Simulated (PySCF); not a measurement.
# CH$_{10}$OSi$_{3}$ (SMILES [SiH3]C[SiH2]O[SiH3]): what the fields show

Input

```
{"job": {"kind": "uv", "xc": "PBE0", "basis": "def2-SVPD", "dynamic": true, "nstates": 6, "ntriplets": 0}, "charge": 0, "multiplicity": 1}
Si    -2.899917    -0.523122    -0.237133
C     -1.302241     0.439163     0.019662
Si     0.267243    -0.479782    -0.394597
O      1.561422     0.546856    -0.221313
Si     3.210950     0.689917    -0.239536
H     -4.074363     0.268566     0.240859
H     -2.862739    -1.814488     0.516945
H     -3.093504    -0.833244    -1.686794
H     -1.248742     0.761191     1.074077
H     -1.342954     1.355515    -0.594464
H      0.218616    -0.980123    -1.803303
H      0.435757    -1.648712     0.523334
H      3.829937    -0.288463     0.706360
H      3.742530     0.434337    -1.612832
H      3.568318     2.075000     0.177585
```

Command:

```sh
OMP_NUM_THREADS=1 python probes_run.py task.json out
```

Geometry: PBE0-D3(BJ)/def2-SVP.

Computed with PySCF, PBE0/def2-SVPD, SCF density, gas phase.

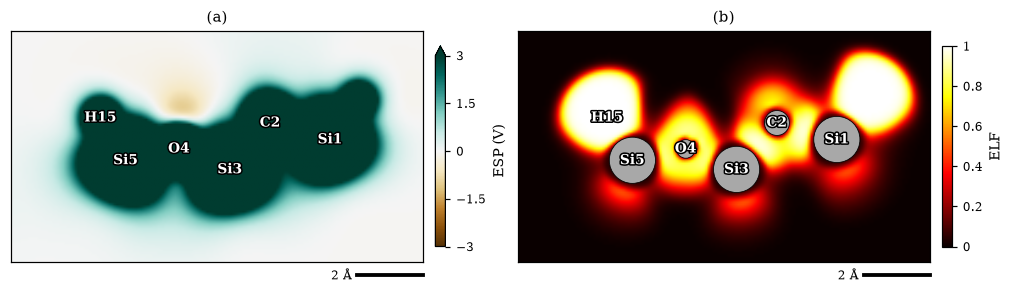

Figure 1. (a) electrostatic potential; (b) electron localisation function on the plane of atoms O4, Si5 and H15. Grey discs cover the atomic cores in the ELF map.

> Read the bonding off the picture.

- The section cuts through Si, C, O and H sites.
- Si–O (1.66 Å): the ELF peaks at about 0.85 between the atoms (a polar covalent bond).
- C–Si (1.87 Å): the ELF peaks at about 0.95 between the atoms; a shared electron pair.
- Si–H (1.49 Å): the ELF climbs to about 1 towards the hydrogen, as it does in any bond to H.
- The ELF also peaks beside O4, away from the bonds: lone-pair regions.
- In this plane, outside the dense part of the molecule, the potential is most negative (−1.0 V) near O4.

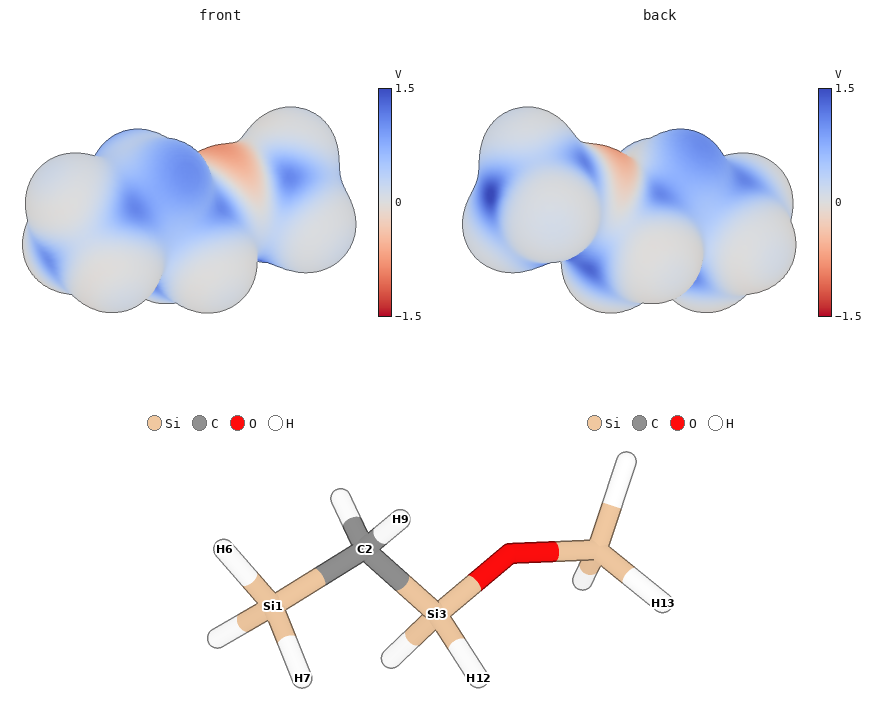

Figure 2. The molecular electrostatic potential painted on the density surface at 0.002 e/bohr³, seen from the front and from behind; the colour scale runs from red (negative) to blue (positive). The bare structure is drawn below in the same view.

> Where is the surface potential most negative and most positive?

The most negative region (about −0.7 V) lies over O4, the most positive (about +1.3 V) over Si1, Si3 and Si5.

The TDDFT PBE0/def2-SVPD run behind this (15 atoms in its input) needed 27 s of wall time on one thread of Arm Neoverse V2, with a peak memory of 0.84 GiB. The host was shared, so the time is rough.
